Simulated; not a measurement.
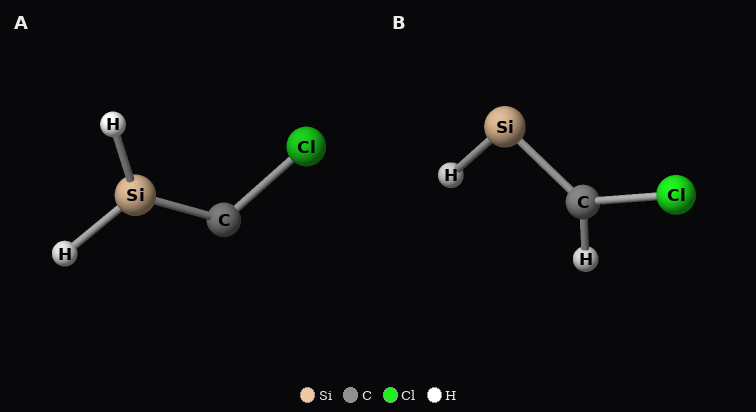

2 stationary structures of one formula. The species has charge −1 and is a spin singlet. Geometries: PBE0-D4/def2-TZVPD. Electronic energies: PBE-D4/def2-TZVPPD, without zero-point energy. No frequency run is at hand to confirm each as a minimum.

> Which is lowest in energy, and by how much?

B is lowest (Cs); A lies 137.3 kJ/mol above it (Cs).

Give E(B) − E(A) in kJ/mol at these levels too: RHF-CCSD(T) (frozen core)/def2-TZVPPD; r2SCAN-D4/def2-TZVPPD; PBE0-D4/def2-TZVPD; PBE-D4/def2-TZVPPD; PBE0-D4/def2-TZVPPD; ωB97M-V/def2-TZVPPD; B3LYP-D4/def2-TZVPPD.

```json
{"level": "RHF-CCSD(T) (frozen core)/def2-TZVPPD", "E(B) − E(A) (kJ/mol)": "−143.2"}
{"level": "r2SCAN-D4/def2-TZVPPD", "E(B) − E(A) (kJ/mol)": "−137.2"}
{"level": "PBE0-D4/def2-TZVPD", "E(B) − E(A) (kJ/mol)": "−148.1"}
{"level": "PBE-D4/def2-TZVPPD", "E(B) − E(A) (kJ/mol)": "−137.3"}
{"level": "PBE0-D4/def2-TZVPPD", "E(B) − E(A) (kJ/mol)": "−148.4"}
{"level": "ωB97M-V/def2-TZVPPD", "E(B) − E(A) (kJ/mol)": "−152.3"}
{"level": "B3LYP-D4/def2-TZVPPD", "E(B) − E(A) (kJ/mol)": "−142.9"}
```

Cost: 14 timed runs behind this (inputs of 5 atoms) took 0.75 to 11 s of wall time each (median 1.4 s), on 2 threads of Intel Xeon 6975P-C. For example: PBE-D4/def2-TZVPPD (2 runs), 0.75 to 0.9 s each; PBE0-D4/def2-TZVPD, 11 s. This isn't a like-for-like benchmark. The hosts were shared, so the times are rough. The program was a development build.
